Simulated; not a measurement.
# TbSnC: from a guess to a relaxed structure

Where does this trial cell of TbSnC go when cell and atoms are let free?

Computed with an electronic-structure code (DFT PBE, scalar-relativistic, plane waves, PAW; 4f electrons in the core of a trivalent norm-conserving potential, unless a step's input says otherwise).

## Step 1: The system as given

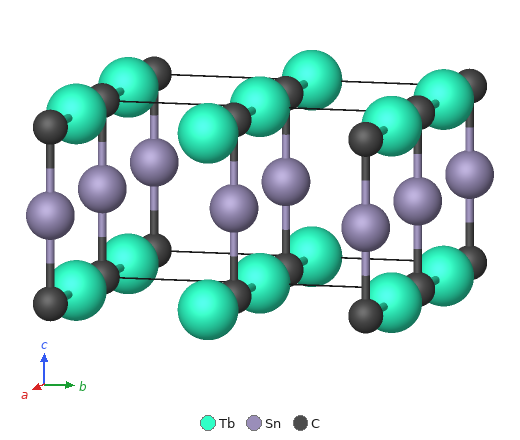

The starting structure, seen slightly off an axis (terbium teal, tin purple, carbon dark grey). 2×1×1 cells are drawn. Atoms on the faces are drawn again on the opposite ones. The cell drawn here is the conventional one.

As a file:

```
Tb Sn C
1.0
     2.33916   -3.90179    0.00000
     2.33916    3.90179    0.00000
     0.00000    0.00000    4.25408
Tb Sn C
1 1 1
Direct
  0.50000 0.50000 0.00000
  0.00000 0.00000 0.50000
  0.00000 0.00000 0.00000
```

A structure generator made this guess: random cell by space group and Wyckoff sites (Cmmm, No. 65). Lengths come from tabulated atomic sizes and are only a guess.

## Step 2: Probe: one point on a coarse mesh

Contents of input.yaml:

```yaml
crystal:
  lattice:
    - [2.33915696, -3.901794, 0.0]
    - [2.33915696, 3.901794, 0.0]
    - [0.0, 0.0, 4.25408306]
  atoms:
    - { symbol: Tb, position: [0.5, 0.5, 0.0] }
    - { symbol: Sn, position: [0.0, 0.0, 0.5] }
    - { symbol: C, position: [0.0, 0.0, 0.0] }
basis:
  ecutwfc: 690
kpoints:
  mp_grid: { grid: [4, 4, 4] }
hamiltonian:
  xc: pbe
  pseudopotentials:
    kind: paw
    paw: { Tb: "pseudopotentials/pbe/nc/lanthanide_3plus/Tb.nc.paw" }
scf:
  occupations: { method: gaussian, width: 0.1 }
  lower_state_search: "off"
output:
  forces: true
  stress: true
  eigenvalues: true
```

On the command line:

```sh
dft run input.yaml --threads 1 --pin off --max-ram 2560MiB --backend cpu --events-out ev --progress --plain --runs-dir out
```

The program printed, cut to the lines that bear on the results:

```text
[...]
SCF converged after 9 iterations
Free energy (F): -7433.528152 eV
[...]
E sigma→0 (E₀):  -7433.525384 eV
Entropy (-TS):   -0.005536 eV (-1.845 meV/atom)
Fermi energy:    8.673335 eV
[...]
--- Forces (eV/Å), atoms counted from 1 ---
  atom   1  Tb     0.00000000    -0.00000000     0.00000000
  atom   2  Sn     0.00000000     0.00000000     0.00000000
  atom   3  C      0.00000000     0.00000000     0.00000000
[...]
--- Stress (GPa, compression-positive) ---
        7.297688      -0.000000      -0.000000
       -0.000000      -8.056963       0.000000
       -0.000000       0.000000       7.599925
  P = ⅓ Tr σ = 2.2802 GPa (22.802 kbar)
--- Band table (eV; the first three rows and the last of 21) ---
  k-point 0: bands = ["-37.6265", "-14.5463", "-14.3620", "-14.2990", "-13.2558", "-13.0498", "-13.0362", "-13.0289", "-13.0035", "-3.3668", "4.0392", "4.0458", "6.5056", "7.1596", "8.6352", "9.4738", "10.6976", "11.1554", "11.5792"]
[...]
```

Run time: 4.7 s. Hardware: 1 thread of Arm Neoverse V1, shared host; peak memory 0.36 GiB.

From the probe: pressure 2.3 GPa, largest force 0.00 eV/Å, gap on this mesh none (metal). A guess like this is first relaxed loosely on the coarse mesh.

## Step 3: Coarse relaxation

input.yaml: that of step 2 with these lines changed.

```diff
@@ -25 +25,6 @@
   eigenvalues: true
+relax:
+  adjacent_minimum: "off"
+  f_tol: 0.04
+  max_steps: 70
+  cell: { stress_tol: 0.4 }
```

On the command line:

```sh
dft run input.yaml --threads 1 --pin off --max-ram 2560MiB --backend cpu --events-out ev --progress --plain --runs-dir out
```

The program printed:

```text
Warning: RAYON_NUM_THREADS=1 ignored (pool sized by the plan → 1); use --threads N
Tb: read from a norm-conserving record beside PAW files; such a site has no one-centre terms, and under a hybrid no exact exchange with its core (scaled_semilocal), whatever hamiltonian.pseudopotentials.frozen_core_exchange says
Engine: dft, aarch64-unknown-linux-gnu
Pseudopotentials: kind: paw
Pseudopotential: Tb, nc, valence charge 11, recommended cutoff 680.284656 eV (normal), <dir>
Pseudopotential: Sn, paw, valence charge 14, recommended cutoff 420 eV (normal), Sn.paw
Pseudopotential: C, paw, valence charge 4, recommended cutoff 420 eV (normal), C.paw
Functional definition: PBE
  parameter kappa = 0.804
  parameter beta = 0.06672455060314922
  exchange = pbe_x(kappa = kappa, mu = beta*pi^2/3)
  correlation = pbe_c(beta = beta)
Crystal: 3 atoms, lattice volume = 77.653 Å³
Basis set: ecut = 690 eV, 3189 PW (Γ), exchange–correlation on 80×80×80 points (8 copies of the dense FFT grid, shifted against one another)
Bands: 19, of which v1, the nominal top of the filled ones, is band 15 counted from 1 (14 counted from 0)
Symmetry: 8 space group operations
Space group: Cmmm (ITA 65), of the structure as read, at distance tolerance 4.3e-5 Å
k-points: 21 of 64
Non-local potential: Tb, projectors of the file, l = 0: 2, l = 1: 2, l = 2: 2, l = 3: 1
Non-local potential: Sn, projectors of the file, l = 0: 2, l = 1: 2, l = 2: 2, l = 3: 2
Non-local potential: C, projectors of the file, l = 0: 2, l = 1: 2, l = 2: 1
PAW form: soft (Blöchl's): semilocal exchange-correlation on the pseudo side does not see the compensation charge
PAW one-centre angular grid: Sn, 590 points (default); XC on 64 Gauss nodes
PAW one-centre angular grid: C, 110 points (default); XC on 64 Gauss nodes
Initial density: superposition of atomic densities (chi_scale 0.1, normalization cell, long waves kept (reshape's long-wave potential 0.01 eV rms))
Initial wavefunctions: pseudopotential atomic-orbital guess
Functional: x = pbe(κ = 0.804, μ = 0.2195149727645171), c = pbe(β = 0.06672455060314922)
SCF iter   1: F=—  HF=-7436.281462 eV  |F-HF|=—  |Δ(HF+E_count)|=         —  Δρ=8.91e-2  dr2=1.27e1  ethr=3.10e-3  ⟨swp⟩=6.2  Hψ=2169  notcnv=0
preconditioner: auto → Kerker (q_TF=auto, 2.315 Å⁻¹)  [metal: Δε(μ)=0.046 eV  Ē_g=7.976 eV  σ=0.100 eV  W_gap=0.25  n_scr=20 (ndim 8)  ℏωp=14.0 eV  f_vac=0.000  D(μ)=2.12/eV (n_scr^D=20)]
SCF iter   2: F=—  HF=-7433.784224 eV  |F-HF|=—  |Δ(HF+E_count)|=    2.50e0  Δρ=2.73e-2  dr2=9.62e-1  ethr=3.10e-3  ⟨swp⟩=3.4  Hψ=905  notcnv=0  defer=6
SCF iter   3: F=—  HF=-7433.605108 eV  |F-HF|=—  |Δ(HF+E_count)|=   1.79e-1  Δρ=1.58e-2  dr2=3.16e-1  ethr=3.10e-3  ⟨swp⟩=1.8  Hψ=613  notcnv=0  defer=4
SCF iter   4: F=—  HF=-7433.526824 eV  |F-HF|=—  |Δ(HF+E_count)|=   7.83e-2  Δρ=2.52e-3  dr2=1.03e-2  ethr=1.09e-3  ⟨swp⟩=2.5  Hψ=644  notcnv=0  defer=4
SCF iter   5: F=—  HF=-7433.528022 eV  |F-HF|=—  |Δ(HF+E_count)|=   1.20e-3  Δρ=9.01e-4  dr2=8.61e-4  ethr=3.55e-5  ⟨swp⟩=2.6  Hψ=700  notcnv=0  defer=4
SCF iter   6: F=—  HF=-7433.528143 eV  |F-HF|=—  |Δ(HF+E_count)|=   1.20e-4  Δρ=2.95e-4  dr2=8.93e-5  ethr=2.97e-6  ⟨swp⟩=2.8  Hψ=735  notcnv=0  defer=4
SCF iter   7: F=—  HF=-7433.528150 eV  |F-HF|=—  |Δ(HF+E_count)|=   6.89e-6  Δρ=1.02e-4  dr2=1.02e-5  ethr=3.08e-7  ⟨swp⟩=2.6  Hψ=630  notcnv=0  defer=4
SCF iter   8: F=—  HF=-7433.528152 eV  |F-HF|=—  |Δ(HF+E_count)|=   2.03e-6  Δρ=2.38e-5  dr2=8.01e-7  ethr=3.51e-8  ⟨swp⟩=2.2  Hψ=628  notcnv=0  defer=4
SCF iter   9: F=-7433.528152 eV  HF=-7433.528152 eV  |F-HF|=1.94e-8  |Δ(HF+E_count)|=   2.74e-7  Δρ=7.50e-6  dr2=8.58e-8  ethr=3.45e-10  ⟨swp⟩=9.1  Hψ=2292  notcnv=0
SCF 1 converged in 9 iterations: F = -7433.528152 eV  dr2 = 8.58e-8
relax step   1: F+E_penalty+E_count = -7433.52815202 eV  Δ(F+E_penalty+E_count) = +0.000e0 eV  max|allowed force component| = 4.207e-30 eV/Å  Δτ_max = 0.0000 Å  P = +2.280 GPa  Ω = 77.653 Å³  (9 SCF iters, dr2 threshold 1.00e-7 eV, accepted)
Crystal: 3 atoms, lattice volume = 77.277 Å³
Basis set: ecut = 690 eV, 3183 PW (Γ), exchange–correlation on 80×80×80 points (8 copies of the dense FFT grid, shifted against one another)
Initial density: handed on by an earlier stage of this run
Initial wavefunctions: those handed on with the density
iter 1 solved again at ethr=1.28e-4 eV; its pass at ethr=3.10e-3 eV (dr2=3.71e-2 eV) is discarded
SCF iter   1: F=—  HF=-7433.843954 eV  |F-HF|=—  |Δ(HF+E_count)|=         —  Δρ=5.46e-3  dr2=3.73e-2  ethr=1.28e-4  ⟨swp⟩=1.8  Hψ=2943  notcnv=0
preconditioner: auto → Resta (q_TF=auto, 2.317 Å⁻¹)  ε∞=5.4  [insulator: Δε(μ)=0.220 eV  Ē_g=6.656 eV  σ=0.100 eV  W_gap=0.69  n_scr=20 (ndim 8)  ℏωp=14.0 eV  f_vac=0.000  D(μ)=0.80/eV (n_scr^D=0)  ε∞_Penn≈5.4]
SCF iter   2: F=—  HF=-7433.836598 eV  |F-HF|=—  |Δ(HF+E_count)|=   7.36e-3  Δρ=1.80e-3  dr2=4.32e-3  ethr=1.28e-4  ⟨swp⟩=2.2  Hψ=542  notcnv=0
SCF iter   3: F=—  HF=-7433.835831 eV  |F-HF|=—  |Δ(HF+E_count)|=   7.67e-4  Δρ=9.55e-4  dr2=1.16e-3  ethr=1.49e-5  ⟨swp⟩=2.4  Hψ=498  notcnv=0
SCF iter   4: F=—  HF=-7433.835609 eV  |F-HF|=—  |Δ(HF+E_count)|=   2.22e-4  Δρ=1.78e-4  dr2=3.64e-5  ethr=4.00e-6  ⟨swp⟩=2.5  Hψ=525  notcnv=0
SCF iter   5: F=—  HF=-7433.835608 eV  |F-HF|=—  |Δ(HF+E_count)|=   1.80e-6  Δρ=5.13e-5  dr2=2.43e-6  ethr=1.26e-7  ⟨swp⟩=3.4  Hψ=758  notcnv=0
SCF iter   6: F=-7433.835608 eV  HF=-7433.835608 eV  |F-HF|=2.29e-8  |Δ(HF+E_count)|=   1.50e-8  Δρ=1.56e-5  dr2=1.85e-7  ethr=1.03e-9  ⟨swp⟩=8.3  Hψ=2171  notcnv=0
SCF 2 converged in 6 iterations: F = -7433.835608 eV  dr2 = 1.85e-7
relax step   2: F+E_penalty+E_count = -7433.83560768 eV  Δ(F+E_penalty+E_count) = -3.075e-1 eV  max|allowed force component| = 7.585e-30 eV/Å  Δτ_max = 0.0000 Å  P = -1.978 GPa  Ω = 77.277 Å³  energy of the carried Pulay correction = -2.835e-6 eV  (6 SCF iters, dr2 threshold 3.00e-7 eV, accepted)
Crystal: 3 atoms, lattice volume = 74.454 Å³
Basis set: ecut = 690 eV, 3055 PW (Γ), exchange–correlation on 80×80×80 points (8 copies of the dense FFT grid, shifted against one another)
iter 1 solved again at ethr=1.47e-5 eV; its pass at ethr=3.10e-3 eV (dr2=4.26e-3 eV) is discarded
SCF iter   1: F=—  HF=-7434.097421 eV  |F-HF|=—  |Δ(HF+E_count)|=         —  Δρ=2.12e-3  dr2=4.47e-3  ethr=1.47e-5  ⟨swp⟩=2.7  Hψ=3078  notcnv=0
preconditioner: auto → Resta (q_TF=auto, 2.332 Å⁻¹)  ε∞=5.5  [insulator: Δε(μ)=0.281 eV  Ē_g=6.755 eV  σ=0.100 eV  W_gap=0.70  n_scr=20 (ndim 8)  ℏωp=14.3 eV  f_vac=0.000  D(μ)=0.68/eV (n_scr^D=0)  ε∞_Penn≈5.5]
SCF iter   2: F=—  HF=-7434.096825 eV  |F-HF|=—  |Δ(HF+E_count)|=   5.96e-4  Δρ=1.27e-3  dr2=1.81e-3  ethr=1.47e-5  ⟨swp⟩=1.1  Hψ=402  notcnv=0
SCF iter   3: F=—  HF=-7434.096427 eV  |F-HF|=—  |Δ(HF+E_count)|=   3.99e-4  Δρ=1.57e-4  dr2=2.09e-5  ethr=6.24e-6  ⟨swp⟩=2.3  Hψ=511  notcnv=0
SCF iter   4: F=—  HF=-7434.096434 eV  |F-HF|=—  |Δ(HF+E_count)|=   7.82e-6  Δρ=8.26e-5  dr2=4.71e-6  ethr=7.20e-8  ⟨swp⟩=2.8  Hψ=701  notcnv=0
SCF iter   5: F=—  HF=-7434.096436 eV  |F-HF|=—  |Δ(HF+E_count)|=   1.14e-6  Δρ=3.53e-5  dr2=1.46e-6  ethr=1.62e-8  ⟨swp⟩=2.5  Hψ=535  notcnv=0
SCF iter   6: F=-7434.096435 eV  HF=-7434.096435 eV  |F-HF|=1.22e-8  |Δ(HF+E_count)|=   2.30e-7  Δρ=1.17e-5  dr2=9.41e-8  ethr=1.03e-9  ⟨swp⟩=5.8  Hψ=2019  notcnv=0
SCF 3 converged in 6 iterations: F = -7434.096435 eV  dr2 = 9.41e-8
relax step   3: F+E_penalty+E_count = -7434.09643537 eV  Δ(F+E_penalty+E_count) = -2.608e-1 eV  max|allowed force component| = 1.972e-31 eV/Å  Δτ_max = 0.0000 Å  P = -3.269 GPa  Ω = 74.454 Å³  energy of the carried Pulay correction = +8.596e-5 eV  (6 SCF iters, dr2 threshold 3.00e-7 eV, accepted)
[... from here on, the SCF cycles and remarks between the steps are left out ...]
relax step   4: F+E_penalty+E_count = -7434.37148259 eV  Δ(F+E_penalty+E_count) = -2.750e-1 eV  max|allowed force component| = 3.366e-29 eV/Å  Δτ_max = 0.0000 Å  P = -3.954 GPa  Ω = 71.245 Å³  energy of the carried Pulay correction = +1.942e-4 eV  (6 SCF iters, dr2 threshold 3.00e-7 eV, accepted)
relax step   5: F+E_penalty+E_count = -7434.67025869 eV  Δ(F+E_penalty+E_count) = -2.988e-1 eV  max|allowed force component| = 1.762e-29 eV/Å  Δτ_max = 0.0000 Å  P = -3.807 GPa  Ω = 67.554 Å³  energy of the carried Pulay correction = +3.276e-4 eV  (7 SCF iters, dr2 threshold 3.00e-7 eV, accepted)
relax step   6: F+E_penalty+E_count = -7434.97442992 eV  Δ(F+E_penalty+E_count) = -3.042e-1 eV  max|allowed force component| = 1.972e-31 eV/Å  Δτ_max = 0.0000 Å  P = -3.301 GPa  Ω = 64.079 Å³  energy of the carried Pulay correction = +4.592e-4 eV  (7 SCF iters, dr2 threshold 3.00e-7 eV, accepted)
relax step   7: F+E_penalty+E_count = -7435.25125226 eV  Δ(F+E_penalty+E_count) = -2.768e-1 eV  max|allowed force component| = 4.404e-30 eV/Å  Δτ_max = 0.0000 Å  P = -1.422 GPa  Ω = 60.489 Å³  energy of the carried Pulay correction = +6.029e-4 eV  (8 SCF iters, dr2 threshold 3.00e-7 eV, accepted)
relax step   8: F+E_penalty+E_count = -7435.42185043 eV  Δ(F+E_penalty+E_count) = -1.706e-1 eV  max|allowed force component| = 2.038e-30 eV/Å  Δτ_max = 0.0000 Å  P = +0.296 GPa  Ω = 58.351 Å³  energy of the carried Pulay correction = +6.846e-4 eV  (7 SCF iters, dr2 threshold 3.00e-7 eV, accepted)
relax step   9: F+E_penalty+E_count = -7435.42735157 eV  Δ(F+E_penalty+E_count) = -5.501e-3 eV  max|allowed force component| = 1.643e-29 eV/Å  Δτ_max = 0.0000 Å  P = +0.121 GPa  Ω = 58.493 Å³  energy of the carried Pulay correction = +6.751e-4 eV  (5 SCF iters, dr2 threshold 3.00e-7 eV, accepted)
relax step  10: F+E_penalty+E_count = -7435.42846980 eV  Δ(F+E_penalty+E_count) = -1.118e-3 eV  max|allowed force component| = 1.683e-29 eV/Å  Δτ_max = 0.0000 Å  P = +0.166 GPa  Ω = 58.493 Å³  stress off target by 4.17e-1 GPa  SCF on the basis re-selected at this cell (its energy is not comparable with the rows above)  (5 SCF iters)
relax step  11: F+E_penalty+E_count = -7435.42894300 eV  Δ(F+E_penalty+E_count) = -4.732e-4 eV  max|allowed force component| = 1.438e-31 eV/Å  Δτ_max = 0.0000 Å  P = +0.069 GPa  Ω = 58.661 Å³  energy of the carried Pulay correction = -6.370e-6 eV  (5 SCF iters, dr2 threshold 3.00e-7 eV, accepted)
relax step  12: F+E_penalty+E_count = -7435.42942126 eV  Δ(F+E_penalty+E_count) = -4.783e-4 eV  max|allowed force component| = 1.643e-31 eV/Å  Δτ_max = 0.0000 Å  P = +0.012 GPa  Ω = 58.963 Å³  energy of the carried Pulay correction = -1.699e-5 eV  (7 SCF iters, accepted)
iter 1 solved again at ethr=6.90e-8 eV; its pass at ethr=3.10e-3 eV (dr2=2.00e-5 eV) is discarded
SCF iter   1: F=—  HF=-7435.429430 eV  |F-HF|=—  |Δ(HF+E_count)|=         —  Δρ=7.61e-6  dr2=4.60e-9  ethr=6.90e-8  ⟨swp⟩=5.0  Hψ=3421  notcnv=0
eigensolver tolerance schedule: the retry pair's looser diagonalisation over-reported the residual by 4355.03 of it (diagonalisation noise at 0.11 of the residual, at the tolerance the schedule requests for it); recorded, not acted on — ethr = c·dr2/N_el stays at c = 1.0e-1
preconditioner: auto → Kerker (q_TF=auto, 2.424 Å⁻¹)  [metal: Δε(μ)=0.070 eV  Ē_g=17.590 eV  σ=0.100 eV  W_gap=0.37  n_scr=14 (ndim 8)  ℏωp=25.1 eV  f_vac=0.000  D(μ)=2.79/eV (n_scr^D=28)]
SCF iter   2: F=—  HF=-7435.429441 eV  |F-HF|=—  |Δ(HF+E_count)|=   1.16e-5  Δρ=3.83e-6  dr2=1.46e-9  ethr=6.62e-12  ⟨swp⟩=6.1  Hψ=2445  notcnv=0
SCF iter   3: F=-7435.429441 eV  HF=-7435.429441 eV  |F-HF|=6.97e-10  |Δ(HF+E_count)|=   3.23e-9  Δρ=1.70e-6  dr2=3.70e-10  ethr=5.04e-12  ⟨swp⟩=3.7  Hψ=1456  notcnv=0
SCF 13 converged in 3 iterations: F = -7435.429441 eV  dr2 = 3.70e-10
relax step  13: F+E_penalty+E_count = -7435.42944140 eV  Δ(F+E_penalty+E_count) = -2.014e-5 eV  max|allowed force component| = 3.451e-31 eV/Å  Δτ_max = 0.0000 Å  P = +0.014 GPa  Ω = 58.963 Å³  stress off target by 8.94e-2 GPa  SCF on the basis re-selected at this cell (its energy is not comparable with the rows above)  (3 SCF iters)
basis re-selected at this cell: Δ(F+E_penalty+E_count) = -2.014e-5 eV, ΔP = +0.001 GPa vs the last step (what re-selecting the basis moved, of the pressure what is left beyond the Pulay correction that the steps carried, after the strain that the cell walked since its last selection, with what the two solves' SCF thresholds leave and, on support functions, any second-order correction that the steps lacked; it is no measure of the basis error at this ecutwfc). This SCF's stress stands 8.94e-2 GPa from its target on what of the cell is left free (relax.cell.stress_tol is 4.00e-1 GPa) and its largest allowed force component is 3.45e-31 eV/Å (relax.f_tol is 4.00e-2 eV/Å): within both
SCF converged after 3 iterations
Free energy (F): -7435.429441 eV
Harris-Foulkes:  -7435.429441 eV  (|F-HF|=6.97e-10)
Internal energy: -7435.415478 eV  (E = F + TS)
E sigma→0 (E₀):  -7435.422460 eV
Entropy (-TS):   -0.013963 eV (-4.654 meV/atom)
Fermi energy:    11.945258 eV
--- Per-component energies (eV) ---
  E_band       = -142.531268
  E_kinetic    = 554.245942
  E_local      = -1377.571182  (includes V_loc(G=0)·N_el)
  E_nonlocal   = 26.992604
  E_hartree    = 685.843883
  E_xc         = -723.896457
  E_vxc        = -353.128215  (∫ρ·V_xc dr)
  E_paw        = -4237.206201  (= ΣΔE_a)
  E_vpaw       = -364.758288  (= ΣTr[D̂ρ^β])
  E_aug_tail   = 0.000001  (compensation charges beyond the density's cutoff)
  E_ewald      = -2363.824068
  E_smearing   = -0.013963  (= −TS)
  E_closure    = 0.000000  (closes the sum)
  Σ components = -7435.429441   (vs F -7435.429441, Δ=0.00e0)
--- Forces (eV/Å), atoms counted from 1 ---
  atom   1  Tb     0.00000000     0.00000000     0.00000000
  atom   2  Sn    -0.00000000    -0.00000000     0.00000000
  atom   3  C     -0.00000000     0.00000000     0.00000000
  max |Σ_I F_I| component: 5.92e-31 eV/Å
--- Stress (GPa, compression-positive) ---
       -0.089351       0.000000      -0.000000
        0.000000       0.086202       0.000000
       -0.000000       0.000000       0.043687
  P = ⅓ Tr σ = 0.0135 GPa (0.135 kbar)
--- Band table (eV; the first three rows and the last of 21) ---
  k-point 0: bands = ["-33.5161", "-10.5156", "-10.0428", "-10.0420", "-9.5922", "-9.5895", "-9.5201", "-9.4871", "-9.4869", "0.1579", "6.0242", "7.6478", "11.3920", "11.3963", "11.8928", "15.4707", "15.4775", "15.7607", "16.2995"]
  k-point 1: bands = ["-33.5158", "-10.5412", "-10.0609", "-10.0598", "-9.5920", "-9.5773", "-9.5200", "-9.4672", "-9.4671", "0.5169", "4.1907", "9.9579", "11.6314", "11.6350", "11.9946", "13.9241", "13.9328", "15.9833", "16.3967"]
  k-point 2: bands = ["-33.5154", "-10.5665", "-10.0779", "-10.0766", "-9.5917", "-9.5651", "-9.5199", "-9.4486", "-9.4482", "1.1084", "2.9015", "12.0801", "12.0854", "12.1062", "12.9279", "12.9391", "13.0932", "13.1684", "16.4018"]
  k-point 20: bands = ["-33.4739", "-10.4966", "-10.4465", "-10.4464", "-9.5248", "-9.5231", "-9.4673", "-9.4571", "-9.4568", "1.6369", "5.2175", "8.8957", "8.9017", "10.8919", "10.9019", "14.7811", "15.5471", "15.6326", "17.7558"]
--- Relaxed structure (11 steps of the walk, 11 accepted, 2 SCFs on fresh bases) ---
  F+E_penalty+E_count = -7435.42944140 eV   max|allowed force component| = 3.451e-31 eV/Å   (the final SCF, on the basis selected at the relaxed cell)
  cell:  # Å, volume = 58.9634 Å³
    - [2.540096993174126, -2.537006551176854, 5.942738774432224e-17]
    - [2.540096993174126, 2.537006551176854, -5.942738774432224e-17]
    - [3.384716946707808e-33, -6.479302687511766e-17, 4.574888389566871]
  atoms:
    - { symbol: Tb, position: [0.5, 0.5, 4.068134019621237e-34] }
    - { symbol: Sn, position: [-7.703719777548943e-34, 7.703719777548943e-34, 0.5] }
    - { symbol: C, position: [-1.0295251722275003e-34, -1.0277617999500039e-34, -8.403670185151189e-68] }
```

It took 54 s on 1 thread of Arm Neoverse V1, shared host; peak memory 0.38 GiB.

Relaxation path:

```csv
step,E - E(step 1) (eV/cell),largest force component (eV/Å),pressure (GPa),volume (Å³)
1,0.0000,0.0000,2.28,77.65
2,-0.3075,0.0000,-1.98,77.28
3,-0.5683,0.0000,-3.27,74.45
4,-0.8433,0.0000,-3.95,71.25
5,-1.1421,0.0000,-3.81,67.55
6,-1.4463,0.0000,-3.30,64.08
7,-1.7231,0.0000,-1.42,60.49
8,-1.8937,0.0000,0.30,58.35
9,-1.8992,0.0000,0.12,58.49
10,-1.9003,0.0000,0.17,58.49
11,-1.9008,0.0000,0.07,58.66
12,-1.9013,0.0000,0.01,58.96
13,-1.9013,0.0000,0.01,58.96
```

Step 1 is the start. Steps 10, 13 each repeat the geometry before them on a plane-wave basis chosen anew, so the energy can jump there without any move.

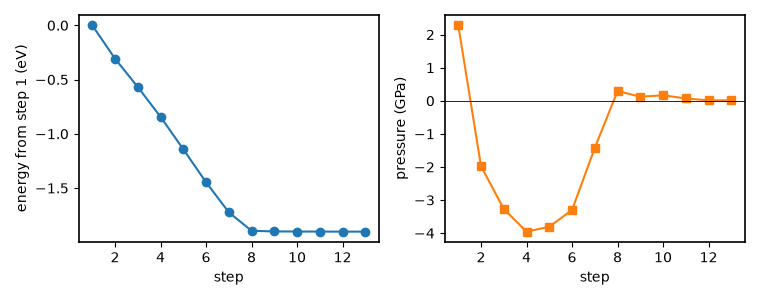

Energy and pressure along the relaxation.

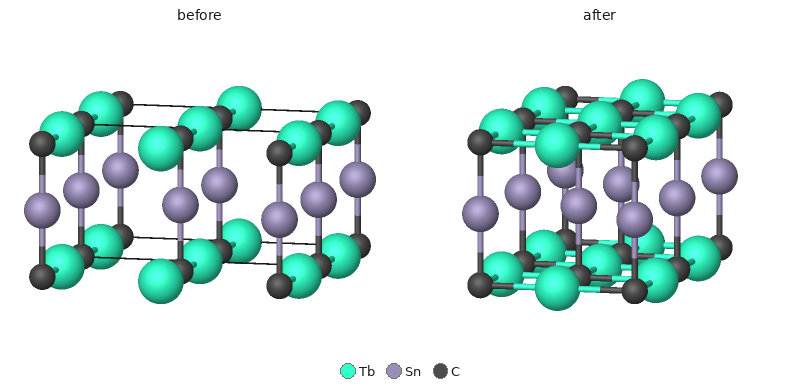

Before and after, at one scale.

Lengths and angles in the start's conventional setting:

|  | before | after | change |
| --- | --- | --- | --- |
| a (Å) | 4.678 | 5.080 | +8.6 % |
| b (Å) | 7.804 | 5.074 | -35.0 % |
| c (Å) | 4.254 | 4.575 | +7.5 % |
| volume (Å³/atom) | 25.88 | 19.65 | -24.1 % |
| shortest distance (Å) | 2.127 | 2.287 | +7.5 % |
| space group (0.01 Å) | Cmmm | P4/mmm | changed |

Forces and stress were held to the start's 8 operations: a distortion of lower symmetry was not tested.

(Part 1 of 2 ends here.)
